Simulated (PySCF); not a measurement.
# C6H5SSe (charge −1): NMR shielding calculation

C6H5SSe, charge −1, SMILES Sc1cccc([Se-])c1, computed with GIAO PBE0/pcSseg-1 NMR shielding, non-relativistic, gas phase (PySCF 2.14.0).

The geometry comes from this level: GFN2-xTB. Figures and captions count atoms from 1; the log counts them from 0 in places.

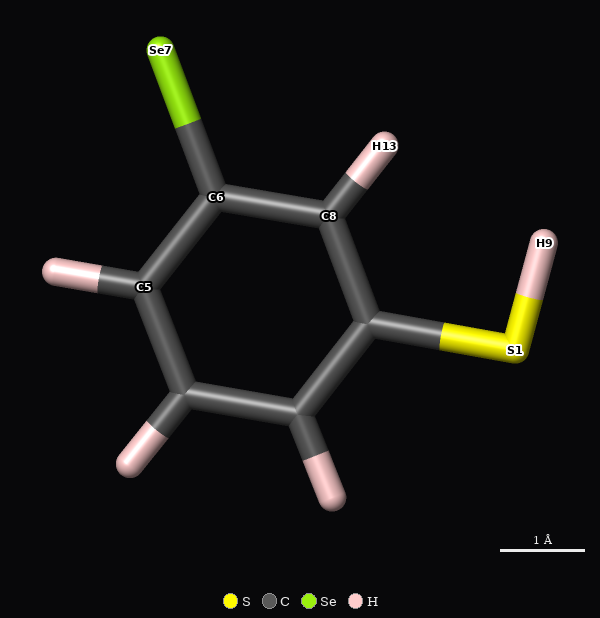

The structure (stick view, seen on its broad side; atoms are numbered from 1 in the order of the input).

**The input**
```
{"job": {"kind": "nmr", "xc": "PBE0", "basis": "pcSseg-1"}, "charge": -1, "multiplicity": 1}
S      2.884247    -0.033204    -0.091135
C      1.099258    -0.095599    -0.031008
C      0.488265    -1.339127     0.030654
C     -0.895939    -1.395059     0.073003
C     -1.649845    -0.240931     0.055760
C     -1.030208     1.005711    -0.003955
Se    -2.036015     2.586913    -0.025245
C      0.359767     1.068027    -0.047886
H      2.962453     1.293469    -0.135361
H      1.086703    -2.238979     0.043581
H     -1.385300    -2.360308     0.119598
H     -2.728416    -0.285604     0.088224
H      0.840642     2.035178    -0.093958
```

The first line tells a small driver script what to run in PySCF; the rest is the geometry in Å.

Machine: 1 CPU thread, shared host.

Run as:
```bash
OMP_NUM_THREADS=1 python <driver script> task.json out
```

**What the program printed**
```
coarse grid: 57088 points
cycle   1  E = -3030.3663360054  dE =  3.430e-01  |g| = 7.197e-01  |ddm| = 4.059e+00
cycle   2  E = -3030.3849487223  dE = -1.861e-02  |g| = 4.505e-01  |ddm| = 2.124e+00
cycle   3  E = -3030.4244500700  dE = -3.950e-02  |g| = 2.645e-01  |ddm| = 1.276e+00
cycle   4  E = -3030.4421694424  dE = -1.772e-02  |g| = 6.782e-02  |ddm| = 3.568e-01
cycle   5  E = -3030.4433387629  dE = -1.169e-03  |g| = 2.145e-02  |ddm| = 9.363e-02
cycle   6  E = -3030.4434182359  dE = -7.947e-05  |g| = 3.931e-03  |ddm| = 2.178e-02
cycle   7  E = -3030.4434217442  dE = -3.508e-06  |g| = 2.297e-03  |ddm| = 9.621e-03
final grid: 118928 points
cycle   8  E = -3030.4435060654  dE =  2.508e-06  |g| = 3.832e-03  |ddm| = 8.387e-03
cycle   9  E = -3030.4434977181  dE =  8.347e-06  |g| = 6.657e-03  |ddm| = 1.343e-02
cycle  10  E = -3030.4435099062  dE = -1.219e-05  |g| = 4.493e-04  |ddm| = 8.529e-03
cycle  11  E = -3030.4435099465  dE = -4.024e-08  |g| = 6.203e-05  |ddm| = 5.508e-04
cycle  12  E = -3030.4435099475  dE = -1.036e-09  |g| = 9.247e-06  |ddm| = 8.820e-05
cycle  13  E = -3030.4435099475  dE = -2.638e-11  |g| = 4.894e-06  |ddm| = 1.722e-05
```

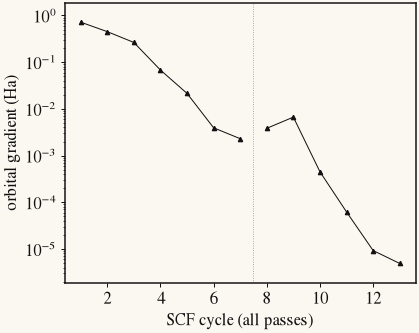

Convergence of the self-consistent field: orbital gradient against the SCF cycle. The dotted line marks the change from a coarse to the final integration grid. The first 7 cycles use a coarse grid, the final grid takes over at cycle 8, and the field converges after 13 cycles in all.

```
converged SCF energy = -3030.4435099475

GIAO shielding tensors (ppm)
atom      isotropic    diamagn.    paramagn.     s11        s22        s33       span
  0 S      532.203    1055.392    -523.189    372.316    384.996    839.298    466.982
  1 C       55.805     262.018    -206.213    -42.889     67.048    143.257    186.146
  2 C       77.112     250.149    -173.037    -17.088     82.290    166.135    183.223
  3 C       59.383     254.223    -194.840    -48.857     61.114    165.892    214.749
  4 C       50.962     247.886    -196.924    -49.969     60.862    141.991    191.960
  5 C        1.622     253.525    -251.904    -98.168    -57.622    160.655    258.823
  6 Se    1426.002    3001.556   -1575.554   1075.523   1124.117   2078.366   1002.843
  7 C       48.751     247.851    -199.100    -44.002     81.175    109.079    153.080
  8 H       29.055      30.594      -1.540     21.984     28.694     36.486     14.502
  9 H       26.026      32.102      -6.076     22.643     25.668     29.765      7.122
 10 H       25.559      31.097      -5.539     22.647     26.129     27.899      5.252
 11 H       24.244      31.392      -7.148     20.220     22.882     29.630      9.410
 12 H       23.990      32.857      -8.868     18.317     21.326     32.325     14.007
```

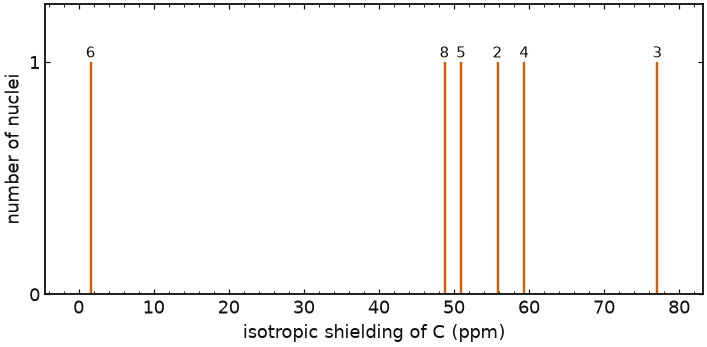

Isotropic shieldings of the carbon nuclei in this fixed geometry, labelled by atom number; shielding grows to the right, so chemical shift grows to the left. The least shielded is C6 (1.6 ppm), the most shielded C3 (77.1 ppm).

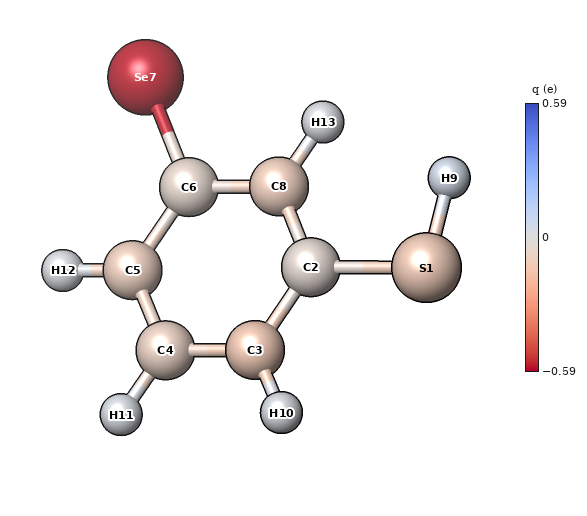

Hirshfeld charges, as the colour of each atom (ball-and-stick view, seen at a tilt; atoms are numbered from 1 in the order of the input). By element: S −0.10, C −0.12 to −0.04, Se −0.56 and H +0.02 to +0.05 e.

**Results in brief**

```csv
quantity,value
outcome,converged
total energy,−3030.443510 hartree
HOMO,−0.37 eV
LUMO,3.68 eV
"isotropic shielding, S",532.2 ppm
"isotropic shielding, C",1.6 to 77.1 ppm
"isotropic shielding, Se",1426.0 ppm
"isotropic shielding, H",24.0 to 29.1 ppm
wall time,36 s
peak memory,0.9 GiB
```

Spin–orbit coupling is left out, which matters for the heavy atoms.

Hardware: one thread of Intel Xeon Platinum 8488C. The machine was shared with other jobs.
